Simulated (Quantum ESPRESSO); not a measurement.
# 2H-WSeTe, 1 layer: a series in biaxial strain, part 4 of 8

Wanted: a table for 2H-WSeTe, 1 layer against biaxial strain, and what can be fitted to it.

Quantum ESPRESSO 7.5; plane-wave DFT, PBE, GBRV ultrasoft pseudopotentials.

So far. Step 2 (Relaxing cell and ions of the reference):  The last row is no step: it is a fresh SCF in the final cell with a new plane-wave basis, -0 meV from the row before. Step 3 (Relaxation with pw.x, -4 %): The relaxation lowers the energy by 18 meV an atom.

### Step 6. Band structure, -4 %

Bands along a path place the edges.

m0.bands.in reads:

```
&control
  prefix = 'm0.bands'
  outdir = './out'
  pseudo_dir = './pseudo'
  calculation = 'bands'
  tefield = .true.
  dipfield = .true.
/
&system
  ibrav = 0
  nat = 3
  ntyp = 3
  ecutwfc = 40
  ecutrho = 200
  occupations = 'smearing'
  smearing = 'fd'
  degauss = 0.002
  edir = 3
  emaxpos = 0.97
  eopreg = 0.04
  eamp = 0.0
  nbnd = 19
/
&electrons
  conv_thr = 1e-07
  mixing_beta = 0.4
  electron_maxstep = 120
  mixing_mode = 'plain'
/
ATOMIC_SPECIES
  Te  127.6000  te_pbe_v1.uspp.F.UPF
  W   183.8400  w_pbe_v1.2.uspp.F.UPF
  Se  78.9710  se_pbe_v1.uspp.F.UPF
CELL_PARAMETERS angstrom
  3.30244993824000 0.00000000000000 0.00000000000000
  -1.65122496864000 2.86000554144000 0.00000000000000
  0.00000000000000 0.00000000000000 18.85754675600000
ATOMIC_POSITIONS crystal
  Te  0.333333333300 0.666666666700 0.403902498700
  W   0.000000000000 0.000000000000 0.507076185300
  Se  0.333333333300 0.666666666700 0.595870553100
K_POINTS crystal_b
4
  0.0000000000 0.0000000000 0.0000000000 12
  0.5000000000 0.0000000000 0.0000000000 12
  0.3333333333 0.3333333333 0.0000000000 12
  0.0000000000 0.0000000000 0.0000000000 1
```

Started as:

```console
$ cp -r out/m0.scf.save out/m0.bands.save
$ cp out/m0.scf.xml out/m0.bands.xml
$ OMP_NUM_THREADS=1 mpirun -n 4 pw.x -nk 4 -in m0.bands.in > m0.bands.out
```

What it wrote:

```text
[banner, memory and clock lines left out]
Program PWSCF v.7.5 starts

          URL

     Presently no symmetry can be used with electric field

     Atomic positions and unit cell read from directory:
     ./out/m0.bands.save/

     G-vector sticks info

     bravais-lattice index     =            0
     lattice parameter (alat)  =       6.2407  a.u.
     unit-cell volume          =    1201.9459 (a.u.)^3
     number of atoms/cell      =            3
     number of atomic types    =            3
     number of electrons       =        26.00
     number of Kohn-Sham states=           19
     kinetic-energy cutoff     =      40.0000  Ry
     charge density cutoff     =     200.0000  Ry
     Exchange-correlation= SLA  PW   PBE  PBE
                           (   1   4   3   4   0   0   0)

     celldm(1)=   6.240726  celldm(2)=   0.000000  celldm(3)=   0.000000
     celldm(4)=   0.000000  celldm(5)=   0.000000  celldm(6)=   0.000000

     crystal axes: (cart. coord. in units of alat)
               a(1) = (   1.000000   0.000000   0.000000 )
               a(2) = (  -0.500000   0.866025   0.000000 )
               a(3) = (   0.000000   0.000000   5.710169 )

     reciprocal axes: (cart. coord. in units 2 pi/alat)
               b(1) = (  1.000000  0.577350 -0.000000 )
               b(2) = (  0.000000  1.154701  0.000000 )
               b(3) = (  0.000000 -0.000000  0.175126 )

     PseudoPot. # 1 for Te read from file:
     ./pseudo/te_pbe_v1.uspp.F.UPF
     Pseudo is Ultrasoft + core correction, Zval =  6.0
     Generated by new atomic code, or converted to UPF format
     Using radial grid of  891 points,  5 beta functions with:
                l(1) =   0
                l(2) =   0
                l(3) =   1
                l(4) =   1
                l(5) =   2
     Q(r) pseudized with  6 coefficients,  rinner =    1.800   1.800   1.800
                                                       1.800   1.800

     PseudoPot. # 2 for W  read from file:
     ./pseudo/w_pbe_v1.2.uspp.F.UPF
     Pseudo is Ultrasoft + core correction, Zval = 14.0
     Generated by new atomic code, or converted to UPF format
     Using radial grid of  923 points,  8 beta functions with:
                l(1) =   0
                l(2) =   0
                l(3) =   0
                l(4) =   1
                l(5) =   1
                l(6) =   2
                l(7) =   2
                l(8) =   3
     Q(r) pseudized with  6 coefficients,  rinner =    1.350   1.350   1.350
                                                       1.350   1.350   1.350
                                                       1.350

     PseudoPot. # 3 for Se read from file:
     ./pseudo/se_pbe_v1.uspp.F.UPF
     Pseudo is Ultrasoft + core correction, Zval =  6.0
     Generated by new atomic code, or converted to UPF format
     Using radial grid of  877 points,  6 beta functions with:
                l(1) =   0
                l(2) =   0
                l(3) =   1
                l(4) =   1
                l(5) =   2
                l(6) =   2
     Q(r) pseudized with  8 coefficients,  rinner =    1.300   1.300   1.300
                                                       1.300   1.300

     atomic species   valence    mass     pseudopotential
     Te                6.00   127.60000     Te( 1.00)
     W                14.00   183.84000     W ( 1.00)
     Se                6.00    78.97100     Se( 1.00)

     No symmetry found

   Cartesian axes

     site n.     atom                  positions (alat units)
         1        Te     tau(   1) = (   0.0000000   0.5773503   2.3063515  )
         2        W      tau(   2) = (   0.0000000   0.0000000   2.8954906  )
         3        Se     tau(   3) = (   0.0000000   0.5773503   3.4025215  )

     number of k points=    37  Fermi-Dirac smearing, width (Ry)=  0.0020
                       cart. coord. in units 2pi/alat
        k(    1) = (   0.0000000   0.0000000   0.0000000), wk =   0.0540541
        k(    2) = (   0.0416667   0.0240563   0.0000000), wk =   0.0540541
        k(    3) = (   0.0833333   0.0481125   0.0000000), wk =   0.0540541
        k(    4) = (   0.1250000   0.0721688   0.0000000), wk =   0.0540541
        k(    5) = (   0.1666667   0.0962250   0.0000000), wk =   0.0540541
        k(    6) = (   0.2083333   0.1202813   0.0000000), wk =   0.0540541
        k(    7) = (   0.2500000   0.1443376   0.0000000), wk =   0.0540541
        k(    8) = (   0.2916667   0.1683938   0.0000000), wk =   0.0540541
        k(    9) = (   0.3333333   0.1924501   0.0000000), wk =   0.0540541
        k(   10) = (   0.3750000   0.2165064   0.0000000), wk =   0.0540541
        k(   11) = (   0.4166667   0.2405626   0.0000000), wk =   0.0540541
        k(   12) = (   0.4583333   0.2646189   0.0000000), wk =   0.0540541
        k(   13) = (   0.5000000   0.2886751   0.0000000), wk =   0.0540541
        k(   14) = (   0.4861111   0.3127314   0.0000000), wk =   0.0540541
        k(   15) = (   0.4722222   0.3367877   0.0000000), wk =   0.0540541
        k(   16) = (   0.4583333   0.3608439   0.0000000), wk =   0.0540541
        k(   17) = (   0.4444444   0.3849002   0.0000000), wk =   0.0540541
        k(   18) = (   0.4305556   0.4089564   0.0000000), wk =   0.0540541
        k(   19) = (   0.4166667   0.4330127   0.0000000), wk =   0.0540541
        k(   20) = (   0.4027778   0.4570690   0.0000000), wk =   0.0540541
        k(   21) = (   0.3888889   0.4811252   0.0000000), wk =   0.0540541
        k(   22) = (   0.3750000   0.5051815   0.0000000), wk =   0.0540541
        k(   23) = (   0.3611111   0.5292377   0.0000000), wk =   0.0540541
        k(   24) = (   0.3472222   0.5532940   0.0000000), wk =   0.0540541
        k(   25) = (   0.3333333   0.5773503   0.0000000), wk =   0.0540541
        k(   26) = (   0.3055556   0.5292377   0.0000000), wk =   0.0540541
        k(   27) = (   0.2777778   0.4811252   0.0000000), wk =   0.0540541
        k(   28) = (   0.2500000   0.4330127   0.0000000), wk =   0.0540541
        k(   29) = (   0.2222222   0.3849002   0.0000000), wk =   0.0540541
        k(   30) = (   0.1944444   0.3367877   0.0000000), wk =   0.0540541
        k(   31) = (   0.1666667   0.2886751   0.0000000), wk =   0.0540541
        k(   32) = (   0.1388889   0.2405626   0.0000000), wk =   0.0540541
        k(   33) = (   0.1111111   0.1924501   0.0000000), wk =   0.0540541
        k(   34) = (   0.0833333   0.1443376   0.0000000), wk =   0.0540541
        k(   35) = (   0.0555556   0.0962250   0.0000000), wk =   0.0540541
        k(   36) = (   0.0277778   0.0481125   0.0000000), wk =   0.0540541
        k(   37) = (   0.0000000   0.0000000   0.0000000), wk =   0.0540541

[...]
k = 0.1667 0.0962 0.0000 (  5133 PWs)   bands (ev):

   -72.7965 -37.0824 -36.9458 -36.9042 -12.8723 -11.6189  -4.5982  -2.1846
    -1.5440  -0.6713  -0.2079   0.2733   0.4757   3.1372   3.7918   4.0386
     5.0429   5.2328   6.1234

          k = 0.2083 0.1203 0.0000 (  5121 PWs)   bands (ev):

   -72.7954 -37.0774 -36.9720 -36.9103 -12.6737 -11.4236  -4.3330  -2.5154
    -1.8675  -0.7278  -0.5126   0.2895   0.3244   2.7989   3.7926   3.8528
     5.1299   5.4935   6.4081

          k = 0.2500 0.1443 0.0000 (  5137 PWs)   bands (ev):

   -72.7941 -37.0721 -37.0003 -36.9172 -12.4530 -11.1864  -4.0649  -2.8933
    -2.2720  -0.8559  -0.7841   0.1416   0.3946   2.6241   3.6842   3.9086
     5.2140   5.7932   6.7395

          k = 0.2917 0.1684 0.0000 (  5143 PWs)   bands (ev):

   -72.7929 -37.0670 -37.0281 -36.9240 -12.2238 -10.9111  -3.9095  -3.2078
    -2.7419  -1.0126  -0.9814  -0.0282   0.5382   2.6085   3.5671   4.0880
     5.2782   6.1046   7.0284

          k = 0.3333 0.1925 0.0000 (  5141 PWs)   bands (ev):

   -72.7917 -37.0621 -37.0540 -36.9302 -12.0020 -10.6067  -4.1211  -3.3247
    -3.1078  -1.1651  -1.1075  -0.1330   0.6760   2.7045   3.5181   4.2887
     5.3195   6.3380   6.9713

          k = 0.3750 0.2165 0.0000 (  5125 PWs)   bands (ev):

   -72.7907 -37.0765 -37.0573 -36.9354 -11.8042 -10.2919  -4.5504  -3.6776
    -3.0258  -1.2952  -1.1772  -0.1436   0.7825   2.8603   3.5346   4.4707
     5.3412   6.1876   6.9411

          k = 0.4167 0.2406 0.0000 (  5141 PWs)   bands (ev):

   -72.7900 -37.0935 -37.0541 -36.9398 -11.6471 -10.0003  -4.9771  -3.9812
    -2.9249  -1.3935  -1.2075  -0.0722   0.8506   3.0290   3.5921   4.5939
     5.3491   5.7785   7.0990

          k = 0.4583 0.2646 0.0000 (  5134 PWs)   bands (ev):

   -72.7895 -37.1039 -37.0519 -36.9425 -11.5455  -9.7841  -5.2901  -4.1707
    -2.8739  -1.4543  -1.2171   0.0234   0.8857   3.1654   3.6517   4.6334
     5.3501   5.4679   7.3020

          k = 0.5000 0.2887 0.0000 (  5124 PWs)   bands (ev):

   -72.7893 -37.1074 -37.0512 -36.9433 -11.5103  -9.7026  -5.4062  -4.2350
    -2.8597  -1.4749  -1.2189   0.0672   0.8962   3.2199   3.6766   4.6276
     5.3496   5.3632   7.4440

          k = 0.4861 0.3127 0.0000 (  5128 PWs)   bands (ev):

   -72.7893 -37.1070 -37.0511 -36.9443 -11.5069  -9.6965  -5.3954  -4.2311
    -2.8548  -1.5029  -1.2107   0.0127   0.8856   3.2302   3.6865   4.6346
     5.2211   5.4287   7.5489

          k = 0.4722 0.3368 0.0000 (  5120 PWs)   bands (ev):

   -72.7893 -37.1054 -37.0509 -36.9473 -11.4971  -9.6786  -5.3629  -4.2197
    -2.8404  -1.5773  -1.1934  -0.1479   0.8624   3.2520   3.7186   4.6535
     5.0044   5.4977   7.7554

          k = 0.4583 0.3608 0.0000 (  5136 PWs)   bands (ev):

   -72.7892 -37.1029 -37.0507 -36.9524 -11.4812  -9.6493  -5.3092  -4.2019
    -2.8179  -1.6829  -1.1769  -0.4013   0.8408   3.2676   3.7723   4.6645
     4.7717   5.5831   7.8770

          k = 0.4444 0.3849 0.0000 (  5134 PWs)   bands (ev):

   -72.7891 -37.0995 -37.0502 -36.9592 -11.4599  -9.6096  -5.2350  -4.1793
    -2.7899  -1.8080  -1.1652  -0.7216   0.8284   3.2657   3.8315   4.4870
     4.7569   5.6807   7.9802

          k = 0.4306 0.4090 0.0000 (  5142 PWs)   bands (ev):

   -72.7889 -37.0951 -37.0498 -36.9674 -11.4343  -9.5609  -5.1413  -4.1547
    -2.7605  -1.9421  -1.1630  -1.0764   0.8274   3.2438   3.8522   4.3082
     4.8301   5.7828   8.0834

          k = 0.4167 0.4330 0.0000 (  5138 PWs)   bands (ev):

   -72.7888 -37.0898 -37.0492 -36.9769 -11.4059  -9.5053  -5.0297  -4.1313
    -2.7368  -2.0753  -1.4533  -1.1555   0.8386   3.2037   3.7823   4.2367
     4.9388   5.8817   8.1615

          k = 0.4028 0.4571 0.0000 (  5136 PWs)   bands (ev):

   -72.7886 -37.0837 -37.0486 -36.9874 -11.3760  -9.4453  -4.9023  -4.1130
    -2.7331  -2.1979  -1.8024  -1.1621   0.8626   3.1489   3.6527   4.2450
     5.0779   5.9703   8.1009

          k = 0.3889 0.4811 0.0000 (  5122 PWs)   bands (ev):

   -72.7885 -37.0769 -37.0479 -36.9981 -11.3467  -9.3843  -4.7624  -4.1038
    -2.7801  -2.3021  -2.0863  -1.1742   0.8986   3.0872   3.5194   4.2814
     5.2340   6.0419   7.8475

          k = 0.3750 0.5052 0.0000 (  5104 PWs)   bands (ev):

   -72.7884 -37.0696 -37.0472 -37.0089 -11.3199  -9.3266  -4.6152  -4.1072
    -2.9169  -2.3817  -2.2511  -1.1907   0.9433   3.0292   3.4015   4.3293
     5.3874   6.0914   7.5608

          k = 0.3611 0.5292 0.0000 (  5110 PWs)   bands (ev):

   -72.7882 -37.0622 -37.0470 -37.0194 -11.2980  -9.2776  -4.4703  -4.1261
    -3.1103  -2.4325  -2.3121  -1.2089   0.9895   2.9840   3.3065   4.3808
     5.5126   6.1202   7.3230

          k = 0.3472 0.5533 0.0000 (  5102 PWs)   bands (ev):

   -72.7882 -37.0552 -37.0465 -37.0284 -11.2832  -9.2434  -4.3445  -4.1627
    -3.2709  -2.4576  -2.3279  -1.2240   1.0262   2.9568   3.2434   4.4249
     5.5828   6.1388   7.1693

          k = 0.3333 0.5774 0.0000 (  5106 PWs)   bands (ev):

   -72.7882 -37.0516 -37.0465 -37.0327 -11.2778  -9.2305  -4.2780  -4.1981
    -3.3319  -2.4642  -2.3301  -1.2304   1.0409   2.9482   3.2211   4.4439
     5.5980   6.1489   7.1171

          k = 0.3056 0.5292 0.0000 (  5092 PWs)   bands (ev):

   -72.7883 -37.0601 -37.0469 -37.0207 -11.3032  -9.2927  -4.4004  -4.1207
    -3.1344  -2.4551  -2.3301  -1.1939   0.9770   2.9666   3.3029   4.3546
     5.6245   6.0872   7.2944

          k = 0.2778 0.4811 0.0000 (  5098 PWs)   bands (ev):

   -72.7887 -37.0677 -37.0485 -37.0023 -11.3861  -9.4904  -4.4377  -3.9822
    -2.7762  -2.4542  -2.3048  -1.0718   0.8299   2.9347   3.4747   4.1915
     5.6137   6.1207   7.6968

          k = 0.2500 0.4330 0.0000 (  5130 PWs)   bands (ev):

   -72.7893 -37.0677 -37.0516 -36.9836 -11.5301  -9.8033  -4.3027  -3.7237
    -2.7155  -2.3881  -2.0465  -0.8795   0.7037   2.7498   3.6302   4.0701
     5.4121   6.5032   7.8745

          k = 0.2222 0.3849 0.0000 (  5132 PWs)   bands (ev):

   -72.7903 -37.0590 -37.0553 -36.9656 -11.7292 -10.1792  -4.0319  -3.3462
    -2.9081  -2.3134  -1.5671  -0.6613   0.6642   2.4980   3.7280   3.8855
     5.2443   7.0356   7.2991

          k = 0.1944 0.3368 0.0000 (  5152 PWs)   bands (ev):

   -72.7915 -37.0613 -37.0413 -36.9490 -11.9702 -10.5659  -3.6996  -3.2685
    -2.7639  -2.1863  -1.0738  -0.4668   0.6898   2.3360   3.6336   3.7540
     5.1554   6.7353   7.5357

          k = 0.1667 0.2887 0.0000 (  5134 PWs)   bands (ev):

   -72.7929 -37.0669 -37.0173 -36.9340 -12.2348 -10.9269  -3.7348  -3.1585
    -2.2948  -1.9079  -0.6275  -0.3327   0.6962   2.3748   3.4782   3.6935
     5.1082   6.2503   7.1436

          k = 0.1389 0.2406 0.0000 (  5135 PWs)   bands (ev):

   -72.7944 -37.0732 -36.9890 -36.9210 -12.5025 -11.2421  -4.0845  -2.7404
    -1.9831  -1.3822  -0.3393  -0.2004   0.6581   2.6102   3.5121   3.6367
     5.0528   5.8252   6.6958

          k = 0.1111 0.1925 0.0000 (  5159 PWs)   bands (ev):

   -72.7958 -37.0795 -36.9599 -36.9105 -12.7522 -11.5027  -4.4291  -2.3394
    -1.7023  -0.8681  -0.2750   0.0268   0.6346   2.9726   3.6191   3.7859
     4.9721   5.4638   6.3111

          k = 0.0833 0.1443 0.0000 (  5145 PWs)   bands (ev):

   -72.7971 -37.0849 -36.9324 -36.9020 -12.9655 -11.7059  -4.7243  -2.0298
    -1.3950  -0.6859  -0.0413   0.1984   0.6431   3.4092   3.7981   4.0883
     4.9027   5.1730   6.0011

          k = 0.0556 0.0962 0.0000 (  5155 PWs)   bands (ev):

   -72.7981 -37.0891 -36.9106 -36.8961 -13.1278 -11.8510  -4.9484  -1.8333
    -1.1014  -0.7304   0.2256   0.3910   0.6450   3.7772   4.1888   4.3096
     4.8889   5.0091   5.7752

          k = 0.0278 0.0481 0.0000 (  5161 PWs)   bands (ev):

   -72.7987 -37.0919 -36.8962 -36.8925 -13.2290 -11.9381  -5.0880  -1.7314
    -0.8902  -0.7897   0.3906   0.5535   0.6258   4.0768   4.2376   4.6513
     4.9281   5.0754   5.6377

          k = 0.0000 0.0000 0.0000 (  5171 PWs)   bands (ev):

   -72.7989 -37.0928 -36.8914 -36.8914 -13.2634 -11.9672  -5.1354  -1.7007
    -0.8131  -0.8131   0.4626   0.6066   0.6066   4.2220   4.2220   4.6535
     5.1212   5.1212   5.5907

     XML data file, pseudopotentials, collected wavefunctions

                                        0.00s GPU  (     711 calls)
[key lines of the parts left out:]
Dipole field         -0.0008 Ry au,
```

Elapsed: 17 s, on 4 MPI ranks of Arm Neoverse V2, shared host; peak memory 0.32 GiB.

This step gave:

```
conduction bottom, on the run's zero : 2.336 eV
gap by band count                    : 1.295 eV
```

Band numbers count within the set of bands kept for display. The electronic bands at the labelled points (eV, zero at the highest filled level of the SCF mesh; v1 is the highest filled band, c1 the lowest empty one):

```csv
point,v4,v3,v2,v1,c1,c2,c3,c4
Γ,-1.85,-0.58,-0.43,-0.43,3.18,3.18,3.61,4.08
M,-2.52,-2.26,-0.97,-0.14,2.18,2.64,3.59,4.31
K,-3.51,-3.37,-2.27,0.00,1.91,2.18,3.40,4.56
Γ,-1.85,-0.58,-0.43,-0.43,3.18,3.18,3.61,4.08
```

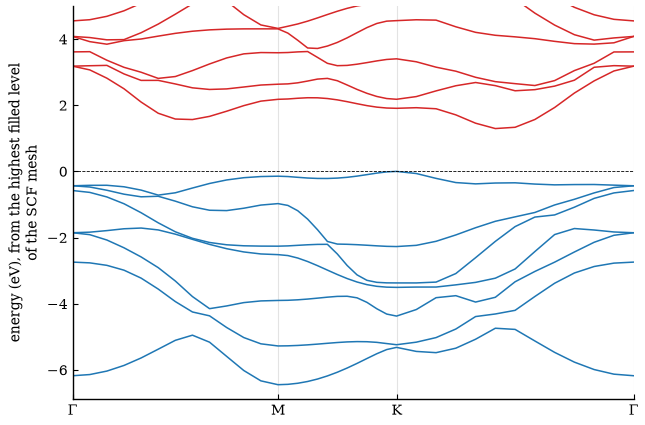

Electronic bands along the path; lines of filled and empty bands in two colours.

Along this path the valence top lies at K and the conduction bottom between K and Γ.

(Continued in part 5 of 8.)

[Logs are printed without paths, hosts, clocks, repeated set-up lines and the standing remarks that a program may print on its own settings, such as how far it seeks lower states.]

[Hosts, paths, dates, database ids (printed as entryN), source tags and the programs' standing remarks are cut or masked in the printed files.]

[Maps of the electrostatic potential energy from the unnamed code leave out the sawtooth potential of an applied field or a dipole correction, so their vacuum need not be flat; planar profiles and work functions include it.]
